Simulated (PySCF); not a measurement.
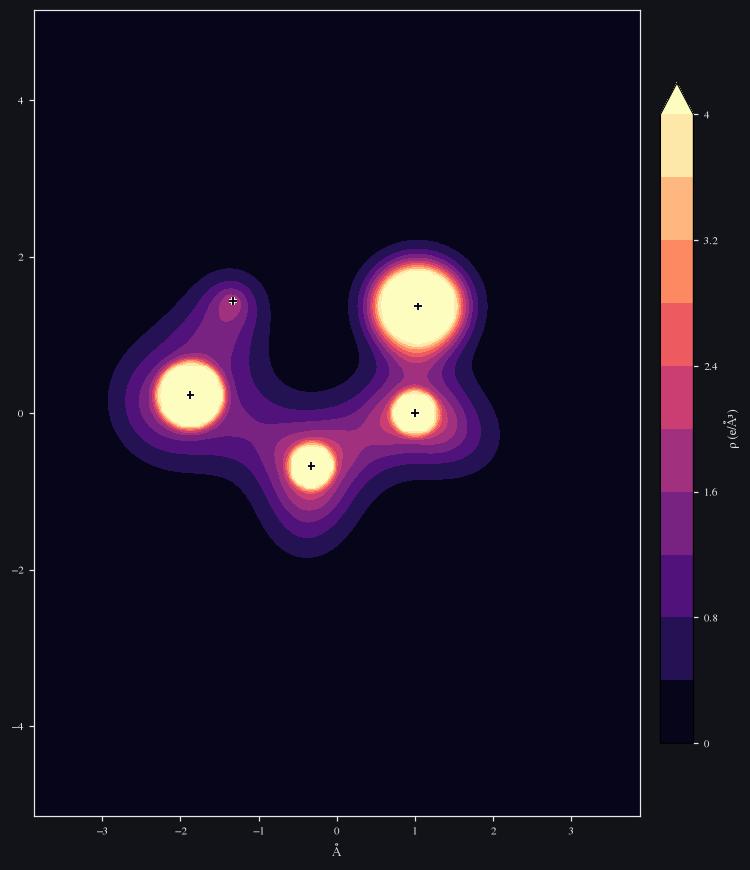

The total electron density on a plane through atoms (crosses mark nuclei in the plane).

The calculation used PySCF 2.14.0, PBE0/pcSseg-1, SCF density, gas phase, non-relativistic.

Candidates:
A. C4H8F2O2Si
B. C4H6FNS
C. C4H6Cl2O

**Which system is this?**

Candidate B: C4H6FNS on the plane of atoms F5, C4 and C6, which holds C, F, S and H. C–F (1.36 Å): ρ at the midpoint is about 2.2 e/Å³, with its minimum of 1.7 e/Å³ about 0.5 Å from C. C–C (1.49 Å): ρ is about 1.7 e/Å³ halfway.

Timing: 3 timed runs behind this (PBE0/pcSseg-1 NMR shielding; inputs of 13 to 17 atoms) needed 39 to 77 s of wall time each, on one thread (processor not recorded).
